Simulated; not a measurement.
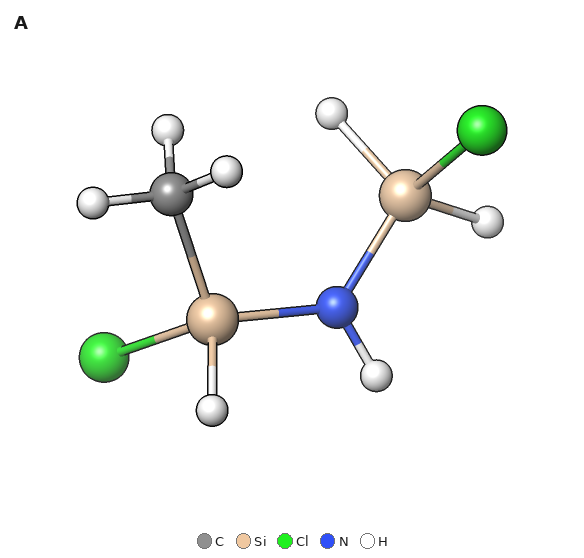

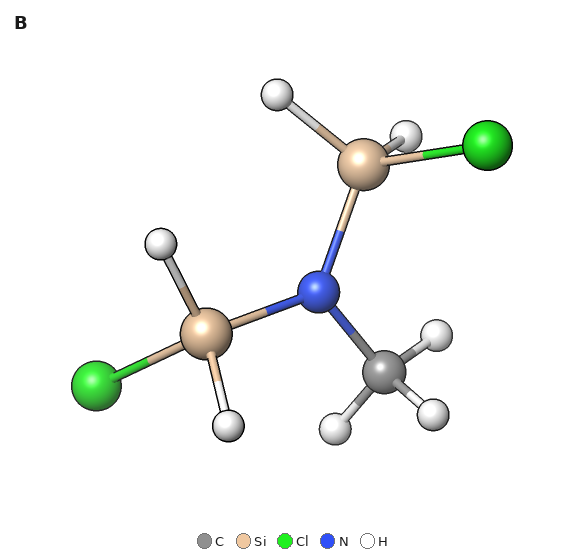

2 stationary structures of one formula. Geometries: PBE0-D4/def2-TZVP. Electronic energies: B2PLYP (frozen core)/def2-TZVPP, without zero-point energy. No frequency run is at hand to confirm each as a minimum. Each is one conformer, not always the lowest.

Question: Are they conformers, stereoisomers or constitutional isomers?

Answer: They are constitutional isomers of CH7Cl2NSi2: A `C[Si@@H](Cl)N[SiH2]Cl`, B `CN([SiH2]Cl)[SiH2]Cl`.

Question: Which structure is the most stable?

Answer: A is lowest; B lies 0.946 eV above it.

Cost: of two timed runs behind this, the shorter took 3.1 s of wall time and the longer 3.3 s, on one NVIDIA H100 GPU, with 2 threads of AMD EPYC 7R13. Shared hosts and GPUs; development build.
